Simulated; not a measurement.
# AlTl2: what a guessed cell relaxes into, part 2 of 2

Where does this trial cell of AlTl2 go when cell and atoms are let free?

DFT PBE, scalar-relativistic, plane waves, PAW.

## (4) Coarse relaxation, continued

The end of the coarse run is made exact in the group found at a tolerance of 0.06 Å and reduced to its primitive cell.

File input.yaml:

```yaml
crystal:
  lattice:
    - [5.6331180137, 0.0, 0.0]
    - [-2.8165590068, 4.8784233024, 0.0]
    - [0.0, 0.0, 3.0733934778]
  atoms:
    - { symbol: Al, position: [0.0, 0.0, 0.0] }
    - { symbol: Tl, position: [0.3333333333, 0.6666666667, 0.5] }
    - { symbol: Tl, position: [0.6666666667, 0.3333333333, 0.5] }
basis:
  ecutwfc: 420
kpoints:
  mp_grid: { grid: [6, 6, 6] }
hamiltonian:
  xc: pbe
scf:
  occupations: { method: gaussian, width: 0.1 }
  lower_state_search: "off"
output:
  forces: true
  stress: true
  eigenvalues: true
relax:
  adjacent_minimum: "off"
  f_tol: 0.04
  max_steps: 70
  cell: { stress_tol: 0.4 }
```

Started as:

```bash
$ dft run input.yaml --threads 1 --pin off --max-ram 2048MiB --backend cpu --events-out ev --progress --plain --runs-dir out
```

The program printed, shortened:

```text
Warning: RAYON_NUM_THREADS=1 ignored (pool sized by the plan → 1); use --threads N
[...]
Pseudopotentials: kind: paw
Pseudopotential: Al, paw, valence charge 3, recommended cutoff 420 eV (normal), Al.paw
Pseudopotential: Tl, paw, valence charge 13, recommended cutoff 420 eV (normal), Tl.paw
Functional definition: PBE
[...]
Crystal: 3 atoms, lattice volume = 84.459 Å³
[...]
  cell:  # Å, volume = 83.0171 Å³
    - [5.473470313997448, -2.80493469193196e-11, 1.330175003943649e-18]
    - [-2.736735156974433, 4.740164338795804, -6.650875019659263e-19]
    - [7.257350496655722e-19, -3.2378326175694634e-33, 3.1997172918873678]
  atoms:
    - { symbol: Al, position: [-2.39683016587176e-35, -1.7546014585432677e-35, 0.0] }
    - { symbol: Tl, position: [0.33333333333333337, 0.6666666666666666, 0.49999999999999994] }
    - { symbol: Tl, position: [0.6666666666666666, 0.33333333333333326, 0.49999999999999994] }
```

Wall time 7.8 s (1 thread of Intel Xeon Platinum 8488C (Sapphire Rapids), shared host); peak memory 0.43 GiB.

The steps of the relaxation:

| step | energy from step 1 (eV/cell) | largest force component (eV/Å) | pressure (GPa) | volume (Å³) |
| --- | --- | --- | --- | --- |
| 1 | 0.0000 | 0.0000 | -0.14 | 84.46 |
| 2 | -0.0693 | 0.0000 | -0.23 | 83.71 |
| 3 | -0.0692 | 0.0000 | -0.23 | 83.71 |
| 4 | -0.0705 | 0.0000 | 0.04 | 83.02 |
| 5 | -0.0703 | 0.0000 | 0.04 | 83.02 |

Step 1 is the start. Steps 3, 5 each repeat the geometry before them on a plane-wave basis chosen anew, so the energy can jump there without any move.

|  | before | after | change |
| --- | --- | --- | --- |
| a (Å) | 5.633 | 5.473 | -2.8 % |
| b (Å) | 5.633 | 5.473 | -2.8 % |
| c (Å) | 3.073 | 3.200 | +4.1 % |
| volume (Å³/atom) | 28.15 | 27.67 | -1.7 % |
| shortest distance (Å) | 3.073 | 3.160 | +2.8 % |
| space group (0.01 Å) | P6/mmm | P6/mmm | same |

The run keeps the 24 symmetry operations of the start, so it could not have lowered the symmetry.

## (5) Final relaxation

The end of the coarse run is made exact in the group found at a tolerance of 0.06 Å and reduced to its primitive cell.

File input.yaml:

```yaml
crystal:
  lattice:
    - [5.473470314, 0.0, 0.0]
    - [-2.736735157, 4.7401643388, 0.0]
    - [0.0, 0.0, 3.1997172919]
  atoms:
    - { symbol: Al, position: [0.0, 0.0, 0.0] }
    - { symbol: Tl, position: [0.3333333333, 0.6666666667, 0.5] }
    - { symbol: Tl, position: [0.6666666667, 0.3333333333, 0.5] }
basis:
  ecutwfc: 420
kpoints:
  mp_grid: { grid: [12, 12, 14] }
hamiltonian:
  xc: pbe
scf:
  occupations: { method: gaussian, width: 0.1 }
output:
  forces: true
  stress: true
  eigenvalues: true
  write_density: true
  write_potential: true
  elf: true
  volumetric_format: npy
relax:
  adjacent_minimum: "off"
  f_tol: 0.01
  max_steps: 80
  cell: { stress_tol: 0.05 }
```

Started as:

```bash
$ dft run input.yaml --threads 1 --pin off --max-ram 2048MiB --backend cpu --events-out ev --progress --plain --runs-dir out
```

The program printed:

```text
Warning: RAYON_NUM_THREADS=1 ignored (pool sized by the plan → 1); use --threads N
[... 9 set-up lines as earlier in the session ...]
Crystal: 3 atoms, lattice volume = 83.017 Å³
Basis set: ecut = 420 eV, 1601 PW (Γ), exchange–correlation on 80×80×48 points (8 copies of the dense FFT grid, shifted against one another)
Bands: 19, of which v1, the nominal top of the filled ones, is band 15 counted from 1 (14 counted from 0)
[... 1 set-up line as earlier in the session ...]
Space group: P6/mmm (ITA 191), of the structure as read, at distance tolerance 4.4e-5 Å
k-points: 152 of 2016
[... 8 set-up lines as earlier in the session ...]
SCF iter   1: F=—  HF=-23424.891418 eV  |F-HF|=—  |Δ(HF+E_count)|=         —  Δρ=1.16e-3  dr2=2.40e-3  ethr=1.77e-3  ⟨swp⟩=5.9  Hψ=14440  notcnv=0
preconditioner: auto → none  [metal: Δε(μ)=0.009 eV  Ē_g=12.001 eV  σ=0.100 eV  W_gap=0.05  n_scr=8 (ndim 8)  ℏωp=21.9 eV  f_vac=0.000  D(μ)=1.58/eV (n_scr^D=6)  sad-step TF]
SCF iter   2: F=—  HF=-23424.889273 eV  |F-HF|=—  |Δ(HF+E_count)|=   2.14e-3  Δρ=7.77e-4  dr2=1.10e-3  ethr=8.28e-6  ⟨swp⟩=2.2  Hψ=5769  notcnv=0
SCF iter   3: F=—  HF=-23424.889161 eV  |F-HF|=—  |Δ(HF+E_count)|=   1.12e-4  Δρ=2.36e-4  dr2=3.20e-5  ethr=3.81e-6  ⟨swp⟩=2.2  Hψ=3841  notcnv=0
SCF iter   4: F=—  HF=-23424.889155 eV  |F-HF|=—  |Δ(HF+E_count)|=   6.61e-6  Δρ=5.20e-5  dr2=5.70e-6  ethr=1.10e-7  ⟨swp⟩=2.0  Hψ=5028  notcnv=0
SCF iter   5: F=—  HF=-23424.889154 eV  |F-HF|=—  |Δ(HF+E_count)|=   1.12e-6  Δρ=1.42e-5  dr2=2.94e-7  ethr=1.97e-8  ⟨swp⟩=3.0  Hψ=5099  notcnv=0
SCF iter   6: F=-23424.889154 eV  HF=-23424.889154 eV  |F-HF|=6.04e-9  |Δ(HF+E_count)|=   1.37e-8  Δρ=4.14e-6  dr2=7.18e-9  ethr=3.45e-10  ⟨swp⟩=8.8  Hψ=17390  notcnv=0
SCF 1 converged in 6 iterations: F = -23424.889154 eV  dr2 = 7.18e-9
relax step   1: F+E_penalty+E_count = -23424.88915363 eV  Δ(F+E_penalty+E_count) = +0.000e0 eV  max|allowed force component| = 2.467e-17 eV/Å  Δτ_max = 0.0000 Å  P = +0.214 GPa  Ω = 83.017 Å³  (6 SCF iters, dr2 threshold 1.00e-7 eV, accepted)
Crystal: 3 atoms, lattice volume = 83.428 Å³
Basis set: ecut = 420 eV, 1637 PW (Γ), exchange–correlation on 80×80×48 points (8 copies of the dense FFT grid, shifted against one another)
[... 2 set-up lines as earlier in the session ...]
iter 1 solved again at ethr=1.06e-6 eV; its pass at ethr=3.10e-3 eV (dr2=3.09e-4 eV) is discarded
SCF iter   1: F=—  HF=-23424.897545 eV  |F-HF|=—  |Δ(HF+E_count)|=         —  Δρ=4.60e-4  dr2=2.53e-4  ethr=1.06e-6  ⟨swp⟩=2.0  Hψ=18296  notcnv=0
preconditioner: auto → Kerker (q_TF=auto, 2.288 Å⁻¹)  [metal: Δε(μ)=0.009 eV  Ē_g=12.001 eV  σ=0.100 eV  W_gap=0.05  n_scr=14 (ndim 8)  ℏωp=21.9 eV  f_vac=0.000  D(μ)=1.37/eV (n_scr^D=6)]
SCF iter   2: F=—  HF=-23424.897520 eV  |F-HF|=—  |Δ(HF+E_count)|=   2.44e-5  Δρ=3.13e-4  dr2=1.20e-4  ethr=8.72e-7  ⟨swp⟩=1.0  Hψ=2888  notcnv=0
SCF iter   3: F=—  HF=-23424.897498 eV  |F-HF|=—  |Δ(HF+E_count)|=   2.27e-5  Δρ=2.97e-5  dr2=9.45e-7  ethr=4.14e-7  ⟨swp⟩=2.0  Hψ=3861  notcnv=0
SCF iter   4: F=-23424.897498 eV  HF=-23424.897498 eV  |F-HF|=5.52e-8  |Δ(HF+E_count)|=   3.29e-7  Δρ=9.73e-6  dr2=4.50e-8  ethr=1.03e-9  ⟨swp⟩=8.5  Hψ=20245  notcnv=0
SCF 2 converged in 4 iterations: F = -23424.897498 eV  dr2 = 4.50e-8
relax step   2: F+E_penalty+E_count = -23424.89749794 eV  Δ(F+E_penalty+E_count) = -8.344e-3 eV  max|allowed force component| = 1.542e-17 eV/Å  Δτ_max = 0.0000 Å  P = +0.053 GPa  Ω = 83.428 Å³  energy of the carried Pulay correction = -1.118e-4 eV  (4 SCF iters, dr2 threshold 3.00e-7 eV, accepted)
Crystal: 3 atoms, lattice volume = 83.400 Å³
Basis set: ecut = 420 eV, 1631 PW (Γ), exchange–correlation on 80×80×48 points (8 copies of the dense FFT grid, shifted against one another)
iter 1 solved again at ethr=2.27e-6 eV; its pass at ethr=3.10e-3 eV (dr2=6.57e-4 eV) is discarded
SCF iter   1: F=—  HF=-23424.899926 eV  |F-HF|=—  |Δ(HF+E_count)|=         —  Δρ=7.43e-4  dr2=6.81e-4  ethr=2.27e-6  ⟨swp⟩=2.1  Hψ=19284  notcnv=0
preconditioner: auto → Kerker (q_TF=auto, 2.288 Å⁻¹)  [metal: Δε(μ)=0.024 eV  Ē_g=12.009 eV  σ=0.100 eV  W_gap=0.14  n_scr=14 (ndim 8)  ℏωp=21.9 eV  f_vac=0.000  D(μ)=1.31/eV (n_scr^D=6)]
SCF iter   2: F=—  HF=-23424.899849 eV  |F-HF|=—  |Δ(HF+E_count)|=   7.65e-5  Δρ=5.03e-4  dr2=3.18e-4  ethr=2.27e-6  ⟨swp⟩=1.0  Hψ=2888  notcnv=0
SCF iter   3: F=—  HF=-23424.899781 eV  |F-HF|=—  |Δ(HF+E_count)|=   6.78e-5  Δρ=4.32e-5  dr2=1.95e-6  ethr=1.10e-6  ⟨swp⟩=1.9  Hψ=3416  notcnv=0
SCF iter   4: F=—  HF=-23424.899778 eV  |F-HF|=—  |Δ(HF+E_count)|=   3.96e-6  Δρ=9.96e-6  dr2=5.75e-8  ethr=1.03e-9  ⟨swp⟩=9.8  Hψ=21738  notcnv=0
SCF iter   5: F=-23424.899778 eV  HF=-23424.899778 eV  |F-HF|=5.49e-10  |Δ(HF+E_count)|=   5.82e-8  Δρ=1.80e-6  dr2=2.38e-9  ethr=1.98e-10  ⟨swp⟩=4.7  Hψ=15563  notcnv=0
SCF 3 converged in 5 iterations: F = -23424.899778 eV  dr2 = 2.38e-9
relax step   3: F+E_penalty+E_count = -23424.89977758 eV  Δ(F+E_penalty+E_count) = -2.280e-3 eV  max|allowed force component| = 2.005e-17 eV/Å  Δτ_max = 0.0000 Å  P = +0.134 GPa  Ω = 83.400 Å³  energy of the carried Pulay correction = -1.105e-4 eV  (5 SCF iters, dr2 threshold 3.00e-7 eV, accepted)
Crystal: 3 atoms, lattice volume = 83.785 Å³
iter 1 solved again at ethr=5.11e-7 eV; its pass at ethr=3.10e-3 eV (dr2=1.48e-4 eV) is discarded
SCF iter   1: F=—  HF=-23424.900414 eV  |F-HF|=—  |Δ(HF+E_count)|=         —  Δρ=2.40e-4  dr2=8.16e-5  ethr=5.11e-7  ⟨swp⟩=2.8  Hψ=17422  notcnv=0
preconditioner: auto → Kerker (q_TF=auto, 2.286 Å⁻¹)  [metal: Δε(μ)=0.011 eV  Ē_g=11.996 eV  σ=0.100 eV  W_gap=0.06  n_scr=14 (ndim 8)  ℏωp=21.8 eV  f_vac=0.000  D(μ)=1.33/eV (n_scr^D=6)]
SCF iter   2: F=—  HF=-23424.900397 eV  |F-HF|=—  |Δ(HF+E_count)|=   1.75e-5  Δρ=1.57e-4  dr2=3.32e-5  ethr=2.81e-7  ⟨swp⟩=1.0  Hψ=2889  notcnv=0
SCF iter   3: F=—  HF=-23424.900389 eV  |F-HF|=—  |Δ(HF+E_count)|=   7.64e-6  Δρ=2.61e-5  dr2=8.36e-7  ethr=1.15e-7  ⟨swp⟩=1.7  Hψ=3048  notcnv=0
SCF iter   4: F=-23424.900389 eV  HF=-23424.900389 eV  |F-HF|=1.57e-8  |Δ(HF+E_count)|=   2.12e-7  Δρ=6.77e-6  dr2=2.91e-8  ethr=1.03e-9  ⟨swp⟩=8.8  Hψ=19871  notcnv=0
SCF 4 converged in 4 iterations: F = -23424.900389 eV  dr2 = 2.91e-8
relax step   4: F+E_penalty+E_count = -23424.90038871 eV  Δ(F+E_penalty+E_count) = -6.111e-4 eV  max|allowed force component| = 2.544e-17 eV/Å  Δτ_max = 0.0000 Å  P = -0.036 GPa  Ω = 83.785 Å³  energy of the carried Pulay correction = -2.095e-4 eV  (4 SCF iters, dr2 threshold 3.00e-7 eV, accepted)
Crystal: 3 atoms, lattice volume = 83.662 Å³
iter 1 solved again at ethr=3.12e-8 eV; its pass at ethr=3.10e-3 eV (dr2=9.06e-6 eV) is discarded
SCF iter   1: F=—  HF=-23424.900467 eV  |F-HF|=—  |Δ(HF+E_count)|=         —  Δρ=5.57e-5  dr2=4.03e-6  ethr=3.12e-8  ⟨swp⟩=3.6  Hψ=18105  notcnv=0
preconditioner: auto → Kerker (q_TF=auto, 2.287 Å⁻¹)  [metal: Δε(μ)=0.009 eV  Ē_g=11.996 eV  σ=0.100 eV  W_gap=0.05  n_scr=14 (ndim 8)  ℏωp=21.9 eV  f_vac=0.000  D(μ)=1.32/eV (n_scr^D=6)]
SCF iter   2: F=—  HF=-23424.900462 eV  |F-HF|=—  |Δ(HF+E_count)|=   5.45e-6  Δρ=3.70e-5  dr2=1.70e-6  ethr=1.39e-8  ⟨swp⟩=1.0  Hψ=2888  notcnv=0
SCF iter   3: F=—  HF=-23424.900462 eV  |F-HF|=—  |Δ(HF+E_count)|=   3.55e-7  Δρ=6.16e-6  dr2=4.81e-8  ethr=5.86e-9  ⟨swp⟩=2.1  Hψ=4513  notcnv=0
SCF iter   4: F=-23424.900462 eV  HF=-23424.900462 eV  |F-HF|=7.75e-10  |Δ(HF+E_count)|=   5.83e-9  Δρ=1.65e-6  dr2=1.76e-9  ethr=3.68e-11  ⟨swp⟩=6.6  Hψ=14884  notcnv=0
SCF 5 converged in 4 iterations: F = -23424.900462 eV  dr2 = 1.76e-9
relax step   5: F+E_penalty+E_count = -23424.90046168 eV  Δ(F+E_penalty+E_count) = -7.296e-5 eV  max|allowed force component| = 4.626e-18 eV/Å  Δτ_max = 0.0000 Å  P = +0.004 GPa  Ω = 83.662 Å³  energy of the carried Pulay correction = -1.772e-4 eV  (4 SCF iters, dr2 threshold 1.07e-8 eV, accepted)
Initial wavefunctions: pseudopotential atomic-orbital guess (no wavefunctions were taken with the density)
iter 1 solved again at ethr=1.89e-8 eV; its pass at ethr=3.10e-3 eV (dr2=5.48e-6 eV) is discarded
SCF iter   1: F=—  HF=-23424.900680 eV  |F-HF|=—  |Δ(HF+E_count)|=         —  Δρ=4.06e-5  dr2=1.78e-7  ethr=1.89e-8  ⟨swp⟩=3.2  Hψ=23412  notcnv=0
preconditioner: auto → Kerker (q_TF=auto, 2.287 Å⁻¹)  [metal: Δε(μ)=0.009 eV  Ē_g=11.997 eV  σ=0.100 eV  W_gap=0.05  n_scr=14 (ndim 8)  ℏωp=21.9 eV  f_vac=0.000  D(μ)=1.32/eV (n_scr^D=6)]
SCF iter   2: F=—  HF=-23424.900674 eV  |F-HF|=—  |Δ(HF+E_count)|=   5.86e-6  Δρ=2.13e-5  dr2=4.70e-8  ethr=6.15e-10  ⟨swp⟩=2.7  Hψ=5133  notcnv=0
SCF iter   3: F=—  HF=-23424.900675 eV  |F-HF|=—  |Δ(HF+E_count)|=   4.60e-7  Δρ=1.17e-6  dr2=2.59e-10  ethr=1.62e-10  ⟨swp⟩=2.0  Hψ=5020  notcnv=0
SCF iter   4: F=-23424.900675 eV  HF=-23424.900675 eV  |F-HF|=0.00e0  |Δ(HF+E_count)|=  9.31e-10  Δρ=1.74e-7  dr2=2.18e-11  ethr=1.00e-12  ⟨swp⟩=6.2  Hψ=14087  notcnv=0
SCF 6 converged in 4 iterations: F = -23424.900675 eV  dr2 = 2.18e-11
relax step   6: F+E_penalty+E_count = -23424.90067475 eV  Δ(F+E_penalty+E_count) = -2.131e-4 eV  max|allowed force component| = 1.850e-17 eV/Å  Δτ_max = 0.0000 Å  P = +0.004 GPa  Ω = 83.662 Å³  stress off target by 6.14e-3 GPa  SCF on the basis re-selected at this cell (its energy is not comparable with the rows above)  (4 SCF iters)
basis re-selected at this cell: Δ(F+E_penalty+E_count) = -2.131e-4 eV, ΔP = -0.000 GPa vs the last step (what re-selecting the basis moved, of the pressure what is left beyond the Pulay correction that the steps carried, after the strain that the cell walked since its last selection, with what the two solves' SCF thresholds leave and, on support functions, any second-order correction that the steps lacked; it is no measure of the basis error at this ecutwfc). This SCF's stress stands 6.14e-3 GPa from its target on what of the cell is left free (relax.cell.stress_tol is 5.00e-2 GPa) and its largest allowed force component is 1.85e-17 eV/Å (relax.f_tol is 1.00e-2 eV/Å): within both
SCF converged after 4 iterations
Free energy (F): -23424.900675 eV
Harris-Foulkes:  -23424.900675 eV  (|F-HF|=0.00e0)
Internal energy: -23424.894052 eV  (E = F + TS)
E sigma→0 (E₀):  -23424.897364 eV
Entropy (-TS):   -0.006622 eV (-2.207 meV/atom)
Fermi energy:    8.372227 eV
--- Per-component energies (eV) ---
  E_band       = -23.713420
  E_kinetic    = 685.850914
  E_local      = -2201.338980  (includes V_loc(G=0)·N_el)
  E_nonlocal   = 645.211197
  E_hartree    = 853.223487
  E_xc         = -498.834664
  E_vxc        = -310.176401  (∫ρ·V_xc dr)
  E_paw        = -20795.845789  (= ΣΔE_a)
  E_vpaw       = -549.707093  (= ΣTr[D̂ρ^β])
  E_aug_tail   = 0.000066  (compensation charges beyond the density's cutoff)
  E_ewald      = -2113.160283
  E_smearing   = -0.006622  (= −TS)
  E_closure    = 0.000000  (closes the sum)
  Σ components = -23424.900675   (vs F -23424.900675, Δ=0.00e0)
--- Forces (eV/Å), atoms counted from 1 ---
  atom   1  Al     0.00000000    -0.00000000     0.00000000
  atom   2  Tl    -0.00000000     0.00000000     0.00000000
  atom   3  Tl     0.00000000    -0.00000000    -0.00000000
  max |Σ_I F_I| component: 1.16e-18 eV/Å
--- Stress (GPa, compression-positive) ---
        0.006141       0.000000       0.000000
       -0.000000       0.006141       0.000000
        0.000000       0.000000      -0.001428
  P = ⅓ Tr σ = 0.0036 GPa (0.036 kbar)
--- Band table (eV; the first three rows and the last of 152) ---
  k-point 0: bands = ["-3.7952", "-3.5855", "-3.2532", "-3.2532", "-3.0738", "-3.0738", "-2.9759", "-2.9759", "-2.8022", "-2.8022", "-1.3268", "3.8367", "4.8835", "7.3035", "7.3035", "7.6144", "7.6144", "14.5470", "16.6811"]
  k-point 1: bands = ["-3.7524", "-3.5324", "-3.2510", "-3.2510", "-3.0708", "-3.0708", "-3.0007", "-3.0007", "-2.8208", "-2.8208", "-1.2457", "3.9022", "4.9501", "7.4038", "7.4038", "7.6925", "7.6925", "13.3877", "17.6515"]
  k-point 2: bands = ["-3.6357", "-3.3824", "-3.2454", "-3.2454", "-3.0681", "-3.0681", "-3.0629", "-3.0629", "-2.8718", "-2.8718", "-0.9961", "4.1043", "5.1475", "7.6970", "7.6970", "7.9248", "7.9248", "11.6382", "16.3965"]
  k-point 151: bands = ["-3.5215", "-3.4268", "-3.3279", "-3.3279", "-3.2022", "-3.2022", "-3.1245", "-2.7159", "-2.6202", "-2.6202", "3.9946", "3.9946", "6.0983", "6.1338", "6.7334", "6.7334", "11.8627", "12.4041", "12.4041"]
--- Relaxed structure (5 steps of the walk, 5 accepted, 1 SCFs on fresh bases) ---
  F+E_penalty+E_count = -23424.90067475 eV   max|allowed force component| = 1.850e-17 eV/Å   (the final SCF, on the basis selected at the relaxed cell)
  cell:  # Å, volume = 83.6623 Å³
    - [5.555121236437228, 2.3887771750088835e-33, 1.8526238153915047e-33]
    - [-2.777560618218614, 4.81087611185706, -1.205341349049682e-33]
    - [1.0830190203684256e-33, 1.8835113397711744e-34, 3.130487349409196]
  atoms:
    - { symbol: Al, position: [-1.3147170434427048e-34, -3.0155096499548312e-34, 0.0] }
    - { symbol: Tl, position: [0.3333333333333333, 0.6666666666666666, 0.5000000000000001] }
    - { symbol: Tl, position: [0.6666666666666666, 0.3333333333333333, 0.5000000000000001] }
```

It took 72 s on 1 thread of Intel Xeon Platinum 8488C (Sapphire Rapids), shared host; peak memory 0.56 GiB.

Relaxation path:

```csv
step,E - E(step 1) (eV/cell),largest force component (eV/Å),pressure (GPa),volume (Å³)
1,0.0000,0.0000,0.21,83.02
2,-0.0083,0.0000,0.05,83.43
3,-0.0106,0.0000,0.13,83.40
4,-0.0112,0.0000,-0.04,83.78
5,-0.0113,0.0000,0.00,83.66
6,-0.0115,0.0000,0.00,83.66
```

Step 1 is the start. Step 6 repeats the geometry before it on a plane-wave basis chosen anew for that cell, so its energy need not be comparable with the rows above.

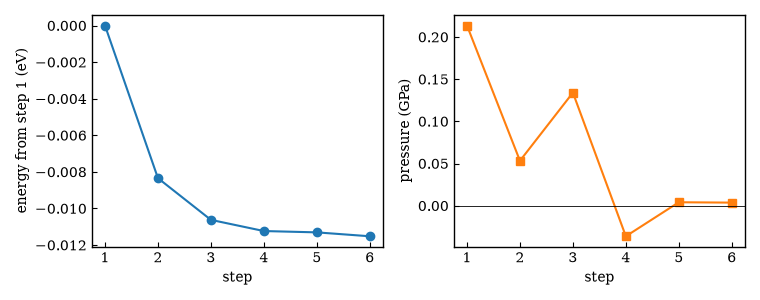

Energy and pressure along the relaxation.

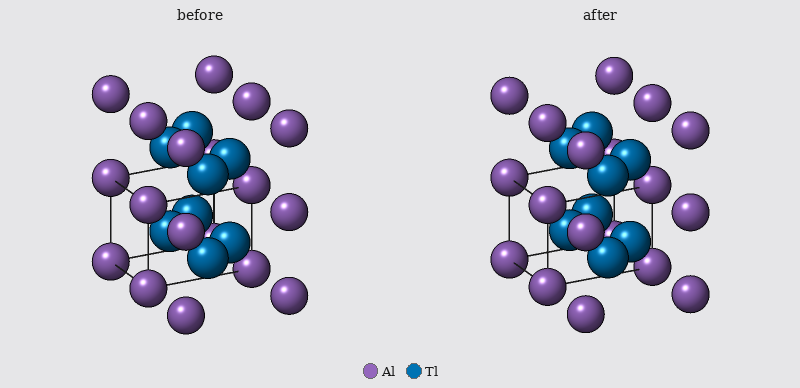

Before and after, at one scale.

|  | before | after | change |
| --- | --- | --- | --- |
| a (Å) | 5.473 | 5.555 | +1.5 % |
| b (Å) | 5.473 | 5.555 | +1.5 % |
| c (Å) | 3.200 | 3.130 | -2.2 % |
| volume (Å³/atom) | 27.67 | 27.89 | +0.8 % |
| shortest distance (Å) | 3.160 | 3.130 | -0.9 % |
| space group (0.01 Å) | P6/mmm | P6/mmm | same |

The run keeps the 24 symmetry operations of the start, so it could not have lowered the symmetry.

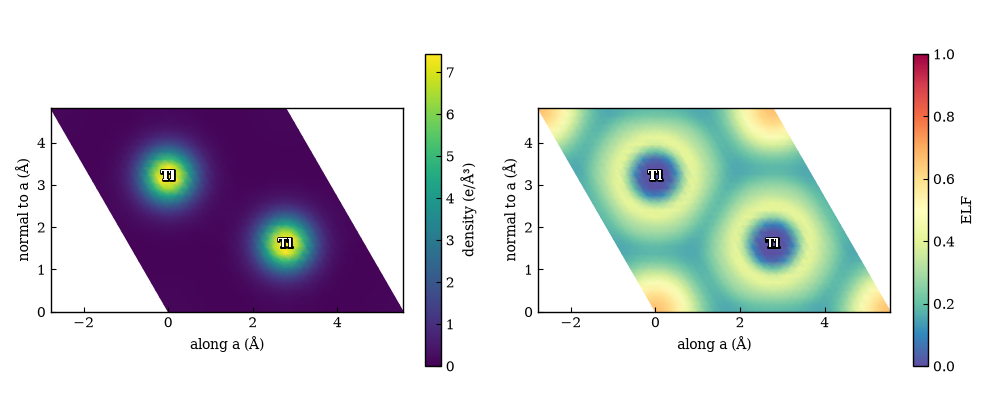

Density (left) and ELF (right) in a lattice plane of the grid's cell (edges 5.56 and 5.56 Å, at 0.500 of the third edge), which holds Tl. Only atoms in the plane are labelled; the density scale stops at 7.43 e/Å³. Both are smooth fields of the valence electrons: close to the nuclei they are not physical.

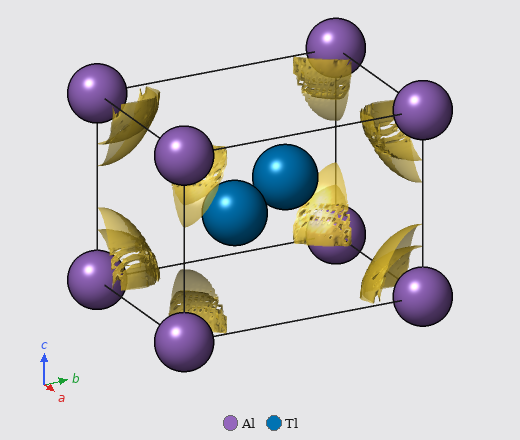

Surface of ELF = 0.77, drawn in one cell.

Maxima of ELF outside the ion cores: 0.83 in the shell around Al, 1.0 Å from Al.

## (6) Outcome

The summary covers parts 1 to 2. Changes of volume or cell count from the first structure of part 1.

```
                              quantity                                                                       value
symmetry at the end (tolerance 0.05 Å)                                                space group P6/mmm (No. 191)
                     conventional cell  a = 5.555 Å, b = 5.555 Å, c = 3.130 Å, α = 90.00°, β = 90.00°, γ = 120.00°
                                volume                                                               27.89 Å³/atom
              energy over the elements                                                               +0.30 eV/atom
                       gap on the mesh                                                                none (metal)
```

What this shows: The space group P6/mmm (No. 191) is kept, and the volume per atom grows by 14.1 % from the first guess. With a positive formation energy it can't be a ground state. No finished test with a distortion of lower symmetry is shown, so the end may be a saddle point. Spin-orbit coupling is left out for Tl.
